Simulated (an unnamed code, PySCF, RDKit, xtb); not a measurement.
**Solving B2O3, step by step**

Only the formula B2O3 is given. Aim: find the structure of lowest free energy at 298.15 K, then its properties.

Plan: many cheap relaxations first (GFN2-xTB), then density-functional screening, relaxation at PBE0-D3(BJ)/def2-SVP, vibrations and a final energy. The numbers are computed, not measured.

3 further runs of the same task are left out: 3 set aside as unsound or not needed.

## Step 1: Candidates

All bonding patterns within simple valence rules are listed by program: one Lewis structure each, at most two rings and one unusual centre or charged pair. O–O, O–halogen and N–halogen bonds and N–N–N chains are not drawn. That gives 3 candidates.

```csv
label,SMILES,spin
c181,O=BOB=O,singlet
c572,O=[B-]1OB=[O+]1,singlet
c664,O1B2OB1O2,singlet
```

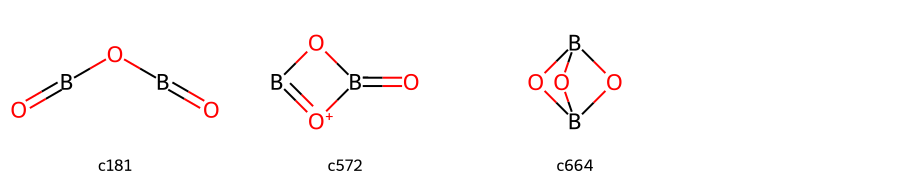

Structural formulas of the candidates.

Candidates are built by distance geometry, with a force field where one applies, in up to four conformers (letters a to d). 7 starts with atoms placed at random are added, to find patterns that the rules miss.

Q: Predict the outcome of this search (final energies at PBE0-D3(BJ)/def2-SVP).

| quantity | value |
| --- | --- |
| lowest structure found | O=BOB=O, singlet, D∞h |
| next finalist | O=BOB=O, triplet, 93.0 kcal/mol higher in G |
| share at equilibrium, among the finalists | 100.0 % |
| harmonic wavenumbers, lowest and highest (PBE0-D3(BJ)/def2-SVP) | 21 and 2227 cm⁻¹ |
| rotational constants, same geometry | 0.07035 cm⁻¹ |
| dipole moment (PBE0/def2-TZVPD) | 0.00 D |
| HOMO energy (PBE0/def2-TZVPD) | -10.18 eV |
| LUMO energy (PBE0/def2-TZVPD) | -1.36 eV |
| HOMO–LUMO gap (PBE0/def2-TZVPD) | 8.81 eV |
| lowest excitation (TD-B3LYP/def2-SVPD) | 7.30 eV (f = 0.035) |
| lowest triplet excitation, same level, Tamm-Dancoff | 7.05 eV |
| vertical ionisation energy | 12.42 eV |
| vertical electron affinity | 0.12 eV |
| vertical triplet less singlet | +7.20 eV |

The search ends on `O=BOB=O`. Among the finalists first place is clear (93.0 kcal/mol); structures outside the list aren't covered. The search is not exhaustive (a finite list of starts, one conformer a finalist), so a lower isomer can't be ruled out. The lowest isomer need not be the one that is made and kept in a bottle, which depends on barriers.

Hardware: 41 of the runs behind this (inputs of 5 atoms; 1 unconverged or failed), on one thread of Arm Neoverse V1. One program was a development build of the unnamed code.
